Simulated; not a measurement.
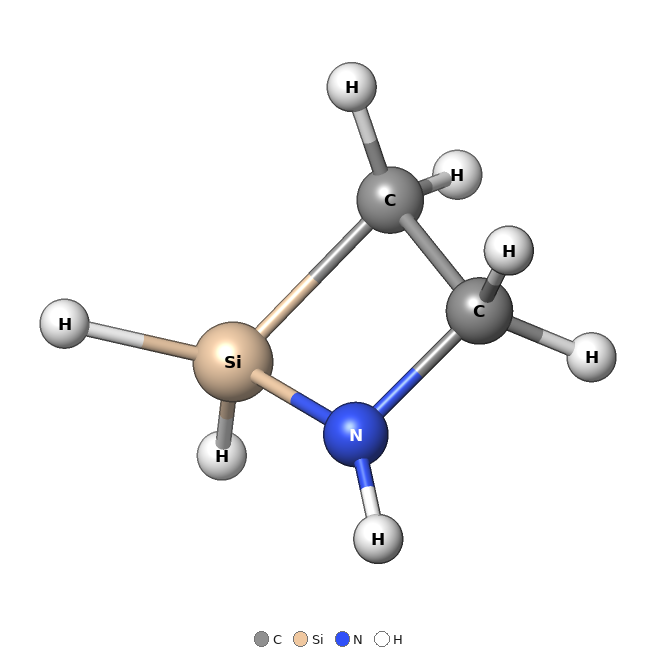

The structure as it stands in the input.

The calculation was set up as follows.

```yaml
crystal:
  periodic: [false, false, false]
  atoms:
    - {symbol: C, position_ang: [-0.842732, 0.047988, -0.700582]}
    - {symbol: C, position_ang: [0.093795, -1.076430, -0.177453]}
    - {symbol: Si, position_ang: [0.926415, 0.268765, 0.843798]}
    - {symbol: N, position_ang: [-0.392312, 1.135693, 0.172636]}
    - {symbol: H, position_ang: [-0.670253, 0.249775, -1.764931]}
    - {symbol: H, position_ang: [-1.905519, -0.187487, -0.571066]}
    - {symbol: H, position_ang: [0.685255, -1.560641, -0.952899]}
    - {symbol: H, position_ang: [-0.432621, -1.840399, 0.394088]}
    - {symbol: H, position_ang: [2.306376, 0.670974, 0.431679]}
    - {symbol: H, position_ang: [0.960837, 0.146168, 2.330052]}
    - {symbol: H, position_ang: [-0.664040, 2.088694, 0.015380]}
basis:
  gaussian: {orbitals: "6-31G*"}
hamiltonian: {xc: {name: r2SCAN}}
md: {timestep: 0.5 fs, n_steps: 30, ensemble: nvt_nose_hoover, temperature: 500, initial_velocities: maxwell_boltzmann, seed: 771}
```

It was started with:

```sh
dft run in.yaml --threads 2 --pin off --events-out ev --progress --plain --max-ram 4352MiB
```

Result (its end):

```
mean field -11551.54918554 eV, -424.5116026472 hartree, gradient 2.5e-5 eV, S^2 0.000000; 1 other end points of the search recorded, 0 dependent functions left out
the calculation of the forces begins
reference -11551.54919452 eV, -424.5116029773 hartree; 20, 20 occupied and 58, 58 virtual orbitals, 1028 factors
md step    30: t =    15.00 fs  T =   276.2 K  F+E_penalty+E_count = -11551.54918554 eV  E_kin = 0.321338 eV  conserved = -11551.23049781 eV  (45 SCF iters)
Total energy: -11551.54919452 eV, -424.5116029773 hartree
Atom 0 at    -0.844934     0.038878    -0.710546 Å, force    -0.050450     1.235696    -1.668188 eV/Å
Atom 1 at     0.099947    -1.132735    -0.179710 Å, force    -0.505095     1.853883    -0.042794 eV/Å
Atom 2 at     0.927050     0.278301     0.859980 Å, force    -0.104927    -0.300693    -1.066358 eV/Å
Atom 3 at    -0.397492     1.165405     0.167253 Å, force     0.342191    -1.485062     0.453751 eV/Å
Atom 4 at    -0.696101     0.321536    -1.848899 Å, force     0.114845    -0.736750     1.815825 eV/Å
Atom 5 at    -1.941507    -0.095713    -0.629140 Å, force     0.267016    -0.468928     0.221900 eV/Å
Atom 6 at     0.661436    -1.606624    -0.983371 Å, force     0.070277    -0.149546     0.040017 eV/Å
Atom 7 at    -0.468702    -1.847532     0.409091 Å, force    -0.012279    -0.290817     0.042117 eV/Å
Atom 8 at     2.239625     0.779924     0.379867 Å, force     0.334763    -0.037168    -0.034422 eV/Å
Atom 9 at     1.161807    -0.004040     2.294782 Å, force    -0.325562     0.147317     0.384270 eV/Å
Atom 10 at    -0.669310     2.120452     0.029545 Å, force    -0.130780     0.232068    -0.146117 eV/Å
Dipole moment:    -0.115418     0.053011    -0.095463 e Å
```

The run converged.

Timing: the run behind this (11 atoms in its input) needed 84 s of wall time on 2 threads of Arm Neoverse V1. The host was shared, and the program was a development build.
